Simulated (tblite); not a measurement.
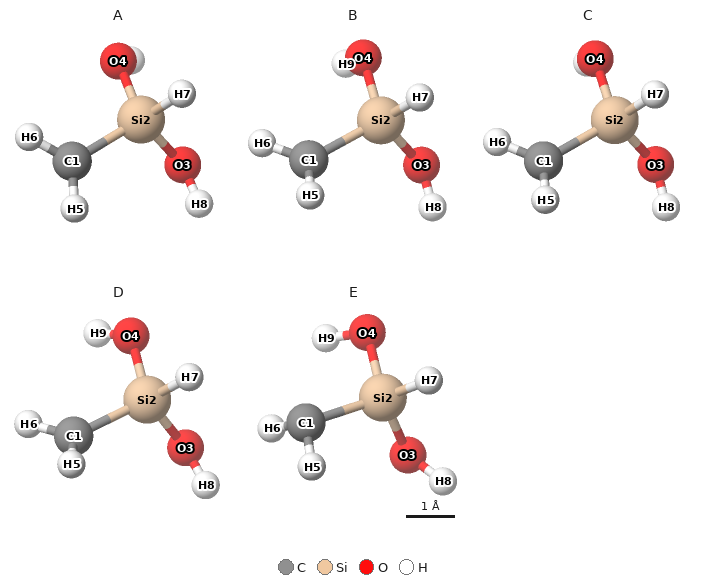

5 geometries from one relaxation of CH₅O₂Si (multiplicity 2), in shuffled order. The picture is a ball-and-stick view, seen at a tilt.

Level of theory: GFN2-xTB geometry optimisation, gas phase in tblite. 

Order the frames from highest to lowest energy.

Answer. E, D, B, C, A. They are steps 0, 18, 34, 42, 79, at +68.0 kJ/mol, +8.48 kJ/mol, +3.76 kJ/mol, +2.28 kJ/mol relative to the last. The energy falls by 68.0 kJ/mol in 79 geometry steps. The atom that moves furthest after the best rigid fit is H6 (1.04 Å). Largest moves by element: H 1.04 Å, O 0.35 Å, C 0.34 Å, Si 0.15 Å. Near-neighbour distances that change, for instance: Si2–O4 1.716 → 1.623 Å, O3–H8 1.000 → 0.951 Å, Si2–O3 1.687 → 1.638 Å, O4–H9 0.990 → 0.953 Å. Bond angles that change, for instance: Si2–C1–H6 108.2° → 121.7°, Si2–C1–H5 110.4° → 123.1°, Si2–O4–H9 108.7° → 118.6°. Among other motions, groups turn about Si2–O4 by about 85°, Si2–O3 by about 45°.

Time and hardware: the GFN2-xTB geometry optimisation behind this (9 atoms in its input) took 0.25 s of wall time on one thread of Intel Xeon Platinum 8581C, with a peak memory of 0.18 GiB. The host was shared, so the time is rough.
